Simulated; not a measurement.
## Geometry relaxation, with input and output: GaH$_{3}$O$_{2}$F (part 1 of 2)

GaH$_{3}$O$_{2}$F, multiplicity 2, computed with UKS PBE/def2-SVP.

The input holds or restrains some coordinates. It belongs to a series of runs on one base structure; here: pulled along the bonds that form and break, towards end A. Figures and captions count atoms from 1; the log counts them from 0 in places.

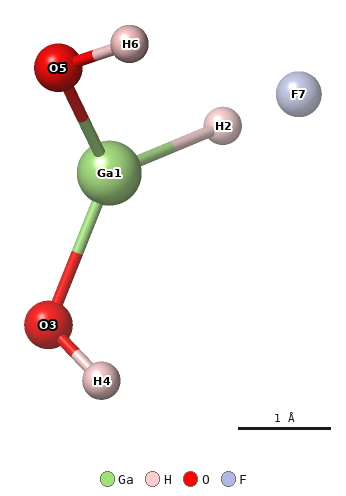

The input geometry (ball-and-stick view, seen at a tilt; atoms are numbered from 1 in the order of the input). Sticks mark near contacts.

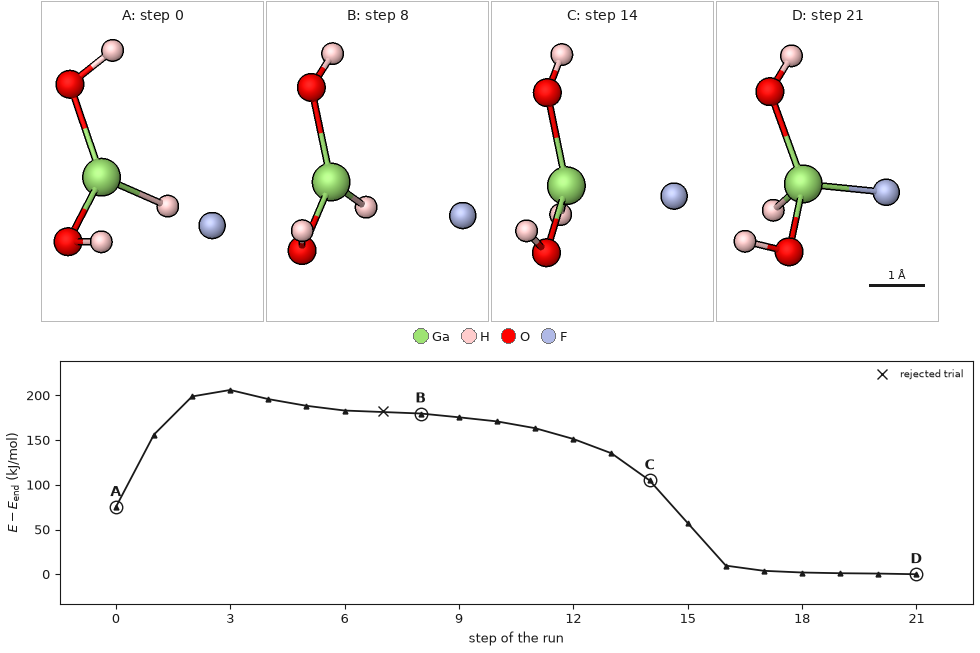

Frames of the restrained relaxation (ball-and-stick view, seen at a tilt) above the curves, on which the letters mark them (the first geometry is step 0 here and step 1 in the log).

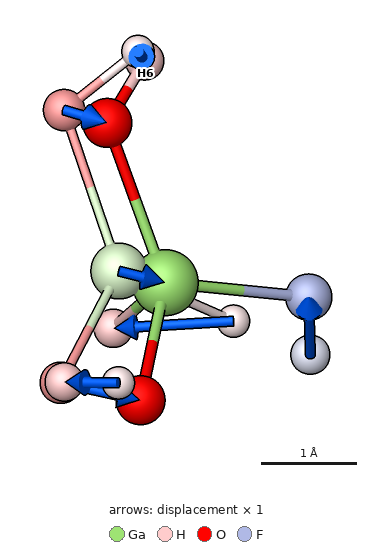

Start (faint) and end (solid) with the displacements as blue arrows, at true length (ball-and-stick view, seen at a tilt). The two geometries are laid on each other by the best rigid fit. H2 moves most after the best rigid fit: 1.30 Å. By element the largest moves are H 1.30 Å, F 1.20 Å, O 0.86 Å, Ga 0.51 Å. Among the contacts that change: Ga1–F7 3.040 → 1.801 Å, Ga1–H2 1.820 → 1.597 Å, O3–H4 1.010 → 0.978 Å, Ga1–O5 1.790 → 1.822 Å. New bonds form: Ga1–F7 (3.04 → 1.80 Å). Among the angles that change: H2–Ga1–O5 120.0° → 109.4°, H2–Ga1–O3 120.0° → 112.6°, O3–Ga1–O5 120.0° → 116.5°. The energy falls by 75.0 kJ/mol in 21 geometry steps. The largest force component goes from 3.3 to 1.1 eV/Å. The line search rejected the trial step at point 7 (counted from 0) and went back. (Atoms are counted from 1 in the order of the input.)

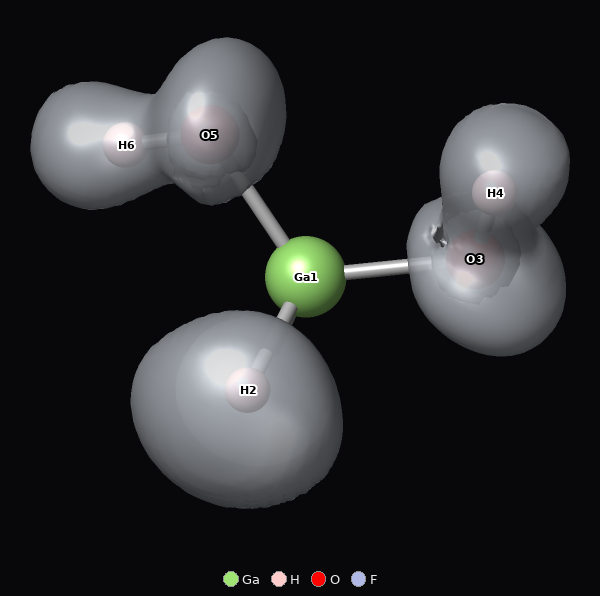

Isosurface of the ELF at 0.75 (grey), seen at a tilt. Only the valence region is drawn (cores and ρ < 0.01 e/Å³ removed). Along the contacts the grid gives the following. Ga–F (1.80 Å): the ELF peaks at about 0.80 in the valence shell of F, 0.5 Å from its nucleus, and is about 0.20 at the midpoint. Ga–O (1.81 Å): the ELF peaks at about 0.85 in the valence shell of O, 0.6 Å from its nucleus, and is about 0.25 at the midpoint.

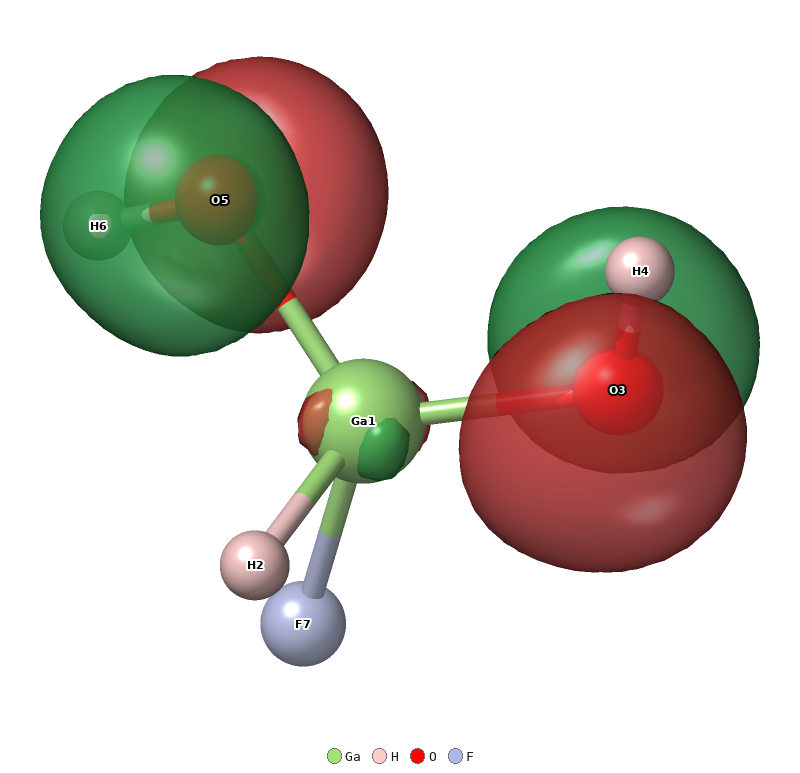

The HOMO (β) at ±0.1 Å⁻³ᐟ² (green and red are the two phases), seen at a tilt. Its energy is −7.13 eV.

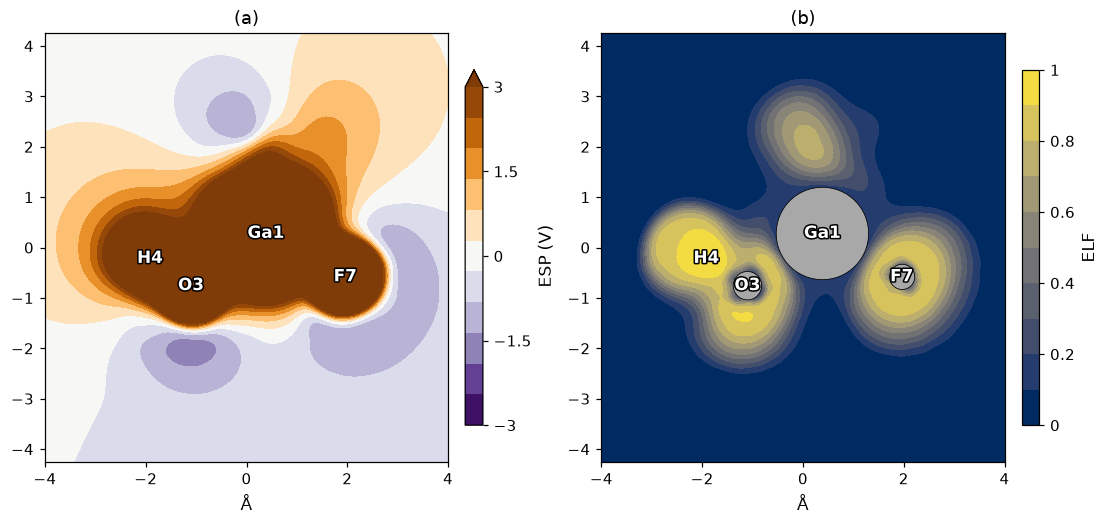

(a) electrostatic potential; (b) ELF on the plane of atoms O3, Ga1 and F7. Grey discs, where drawn, cover atomic cores. Ga–F (1.80 Å): the ELF peaks at about 0.80 in the valence shell of F, 0.5 Å from its nucleus, and is about 0.20 at the midpoint. Ga–O (1.81 Å): the ELF peaks at about 0.85 in the valence shell of O, 0.6 Å from its nucleus, and is about 0.25 at the midpoint.

These pictures come from the run below.

The input
```yaml
crystal:
  periodic: [false, false, false]
  atoms:
    - { symbol: Ga, position_ang: [0.0, 0.0, 0.0] }
    - { symbol: H, position_ang: [0.0, 0.0, 1.82] }
    - { symbol: O, position_ang: [1.5501, 0.0, -0.895] }
    - { symbol: H, position_ang: [1.85, -0.9519, -1.0499] }
    - { symbol: O, position_ang: [-1.5501, 0.0, -0.895] }
    - { symbol: H, position_ang: [-2.0598, -0.8467, -0.6865] }
    - { symbol: F, position_ang: [0.0, 0.0, 3.04] }
magnetization:
  spin_polarized: true
  initial_magnetization: 1
basis:
  gaussian: { orbitals: def2-SVP }
hamiltonian:
  xc: pbe
relax:
  f_tol: 0.15
  max_steps: 25
  restrain:
    - { distance: [1, 6], at: 2.12, k: 30.0 }
    - { distance: [0, 1], at: 1.57, k: 30.0 }
output:
  orbitals: {}
```

Launch command:
```bash
dft run input.yaml --threads 2 --pin off --max-ram 3072MiB --backend cpu --events-out ev --progress --plain --runs-dir out
```

The program's output
```
The last accepted step is kept in [file] (removed where the run ends without a failure and the disk answers)
Engine: dft, x86_64-unknown-linux-gnu
Functional definition: PBE
  parameter kappa = 0.804
  parameter beta = 0.06672455060314922
  exchange = pbe_x(kappa = kappa, mu = beta*pi^2/3)
  correlation = pbe_c(beta = beta)
963 factors; their error is unknown
mean field evaluation 1: about -59196.1303 eV, gradient 6.4e1 eV
mean field evaluation 2: about -59067.9521 eV, gradient 1.7e2 eV
mean field evaluation 4: about -59207.6670 eV, gradient 2.6e1 eV
mean field evaluation 8: about -59210.1827 eV, gradient 3.0e-1 eV
mean field evaluation 16: about -59210.1423 eV, gradient 1.1e-3 eV
mean field -59210.14225094 eV, -2175.9325936461 hartree, gradient 4.6e-5 eV, S^2 0.752062; 2 other end points of the search recorded, 0 dependent functions left out
the calculation of the forces begins
reference -59210.14228781 eV, -2175.9325950013 hartree; 30, 29 occupied and 59, 60 virtual orbitals, 963 factors
relax step   1: F+E_penalty+E_count = -59210.14225094 eV  Δ(F+E_penalty+E_count) = +0.000e0 eV  max|allowed force component| = 3.264e0 eV/Å  E_restraint = 13.08750000 eV  max|allowed force component, restraints' pulls added| = 3.124e1 eV/Å  Δτ_max = 0.0000 Å  (62 SCF iters, accepted)
  distance H 1 - F 6 = 1.2200 Å
  distance Ga 0 - H 1 = 1.8200 Å
these checks for a lower state are left out or cut short: starts, cluster_reference, orbital_swaps, neighbouring_geometries, increment
963 factors; their error is unknown
mean field evaluation 32: about -59209.3013 eV, gradient 3.7e-2 eV
mean field -59209.30127729 eV, -2175.9016884345 hartree, gradient 1.0e-5 eV, S^2 0.753043; 0 other end points of the search recorded, 0 dependent functions left out
[... from here on the field's lines of each further geometry are left out, up to the last ...]
relax step   2: F+E_penalty+E_count = -59209.30127729 eV  Δ(F+E_penalty+E_count) = +8.410e-1 eV  max|allowed force component| = 1.761e0 eV/Å  E_restraint = 4.12313595 eV  max|allowed force component, restraints' pulls added| = 1.515e1 eV/Å  Δτ_max = 0.1982 Å  (40 SCF iters, accepted)
relax step   3: F+E_penalty+E_count = -59208.85916477 eV  Δ(F+E_penalty+E_count) = +4.421e-1 eV  max|allowed force component| = 1.981e0 eV/Å  E_restraint = 0.60532822 eV  max|allowed force component, restraints' pulls added| = 4.899e0 eV/Å  Δτ_max = 0.1949 Å  (52 SCF iters, accepted)
relax step   4: F+E_penalty+E_count = -59208.78408199 eV  Δ(F+E_penalty+E_count) = +7.508e-2 eV  max|allowed force component| = 1.522e0 eV/Å  E_restraint = 0.00730349 eV  max|allowed force component, restraints' pulls added| = 1.522e0 eV/Å  Δτ_max = 0.1901 Å  (60 SCF iters, accepted)
relax step   5: F+E_penalty+E_count = -59208.88982057 eV  Δ(F+E_penalty+E_count) = -1.057e-1 eV  max|allowed force component| = 7.790e-1 eV/Å  E_restraint = 0.00711329 eV  max|allowed force component, restraints' pulls added| = 6.312e-1 eV/Å  Δτ_max = 0.1614 Å  (61 SCF iters, accepted)
relax step   6: F+E_penalty+E_count = -59208.96743280 eV  Δ(F+E_penalty+E_count) = -7.761e-2 eV  max|allowed force component| = 7.272e-1 eV/Å  E_restraint = 0.00684564 eV  max|allowed force component, restraints' pulls added| = 3.139e-1 eV/Å  Δτ_max = 0.2000 Å  (57 SCF iters, accepted)
relax step   7: F+E_penalty+E_count = -59209.02227833 eV  Δ(F+E_penalty+E_count) = -5.485e-2 eV  max|allowed force component| = 6.982e-1 eV/Å  E_restraint = 0.00427974 eV  max|allowed force component, restraints' pulls added| = 4.554e-1 eV/Å  Δτ_max = 0.2000 Å  (56 SCF iters, accepted)
relax step   8: F+E_penalty+E_count = -59209.02209216 eV  Δ(F+E_penalty+E_count) = +1.862e-4 eV  max|allowed force component| = 1.217e0 eV/Å  E_restraint = 0.01365694 eV  max|allowed force component, restraints' pulls added| = 1.332e0 eV/Å  Δτ_max = 0.1979 Å  (53 SCF iters, rejected (line search))
relax step   9: F+E_penalty+E_count = -59209.05685872 eV  Δ(F+E_penalty+E_count) = -3.458e-2 eV  max|allowed force component| = 7.563e-1 eV/Å  E_restraint = 0.00581516 eV  max|allowed force component, restraints' pulls added| = 7.563e-1 eV/Å  Δτ_max = 0.0948 Å  (56 SCF iters, accepted)
relax step  10: F+E_penalty+E_count = -59209.10068868 eV  Δ(F+E_penalty+E_count) = -4.383e-2 eV  max|allowed force component| = 7.419e-1 eV/Å  E_restraint = 0.00698005 eV  max|allowed force component, restraints' pulls added| = 4.397e-1 eV/Å  Δτ_max = 0.0975 Å  (58 SCF iters, accepted)
relax step  11: F+E_penalty+E_count = -59209.14842022 eV  Δ(F+E_penalty+E_count) = -4.773e-2 eV  max|allowed force component| = 7.610e-1 eV/Å  E_restraint = 0.00198638 eV  max|allowed force component, restraints' pulls added| = 6.217e-1 eV/Å  Δτ_max = 0.1484 Å  (51 SCF iters, accepted)
relax step  12: F+E_penalty+E_count = -59209.22703215 eV  Δ(F+E_penalty+E_count) = -7.861e-2 eV  max|allowed force component| = 8.463e-1 eV/Å  E_restraint = 0.00194991 eV  max|allowed force component, restraints' pulls added| = 8.689e-1 eV/Å  Δτ_max = 0.1951 Å  (50 SCF iters, accepted)
relax step  13: F+E_penalty+E_count = -59209.35171024 eV  Δ(F+E_penalty+E_count) = -1.247e-1 eV  max|allowed force component| = 9.741e-1 eV/Å  E_restraint = 0.01267980 eV  max|allowed force component, restraints' pulls added| = 4.122e-1 eV/Å  Δτ_max = 0.1948 Å  (44 SCF iters, accepted)
relax step  14: F+E_penalty+E_count = -59209.51779256 eV  Δ(F+E_penalty+E_count) = -1.661e-1 eV  max|allowed force component| = 1.302e0 eV/Å  E_restraint = 0.02231474 eV  max|allowed force component, restraints' pulls added| = 1.701e0 eV/Å  Δτ_max = 0.1954 Å  (44 SCF iters, accepted)
relax step  15: F+E_penalty+E_count = -59209.83229856 eV  Δ(F+E_penalty+E_count) = -3.145e-1 eV  max|allowed force component| = 1.744e0 eV/Å  E_restraint = 0.00914670 eV  max|allowed force component, restraints' pulls added| = 1.356e0 eV/Å  Δτ_max = 0.1953 Å  (38 SCF iters, accepted)
relax step  16: F+E_penalty+E_count = -59210.32633694 eV  Δ(F+E_penalty+E_count) = -4.940e-1 eV  max|allowed force component| = 2.084e0 eV/Å  E_restraint = 0.02222438 eV  max|allowed force component, restraints' pulls added| = 1.984e0 eV/Å  Δτ_max = 0.1962 Å  (38 SCF iters, accepted)
relax step  17: F+E_penalty+E_count = -59210.82000137 eV  Δ(F+E_penalty+E_count) = -4.937e-1 eV  max|allowed force component| = 9.410e-1 eV/Å  E_restraint = 0.02374435 eV  max|allowed force component, restraints' pulls added| = 8.931e-1 eV/Å  Δτ_max = 0.1950 Å  (38 SCF iters, accepted)
relax step  18: F+E_penalty+E_count = -59210.88009888 eV  Δ(F+E_penalty+E_count) = -6.010e-2 eV  max|allowed force component| = 1.059e0 eV/Å  E_restraint = 0.01381343 eV  max|allowed force component, restraints' pulls added| = 4.348e-1 eV/Å  Δτ_max = 0.2000 Å  (40 SCF iters, accepted)
relax step  19: F+E_penalty+E_count = -59210.89968050 eV  Δ(F+E_penalty+E_count) = -1.958e-2 eV  max|allowed force component| = 1.037e0 eV/Å  E_restraint = 0.01838040 eV  max|allowed force component, restraints' pulls added| = 9.028e-1 eV/Å  Δτ_max = 0.1573 Å  (36 SCF iters, accepted)
relax step  20: F+E_penalty+E_count = -59210.90804532 eV  Δ(F+E_penalty+E_count) = -8.365e-3 eV  max|allowed force component| = 1.063e0 eV/Å  E_restraint = 0.01587777 eV  max|allowed force component, restraints' pulls added| = 7.377e-1 eV/Å  Δτ_max = 0.0353 Å  (35 SCF iters, accepted)
relax step  21: F+E_penalty+E_count = -59210.91203579 eV  Δ(F+E_penalty+E_count) = -3.990e-3 eV  max|allowed force component| = 1.097e0 eV/Å  E_restraint = 0.01566956 eV  max|allowed force component, restraints' pulls added| = 3.191e-1 eV/Å  Δτ_max = 0.1524 Å  (36 SCF iters, accepted)
the calculation of the forces begins
reference -59210.91979337 eV, -2175.9611678033 hartree; 30, 29 occupied and 59, 60 virtual orbitals, 963 factors
```

Time and hardware: the PBE/def2-SVP relaxation behind this (7 atoms in its input) took 1.7 min on 2 threads of Intel Xeon at 2.5 GHz (Skylake/Cascade Lake), with a peak memory of 0.21 GiB. The host was shared, and the program was a development build.
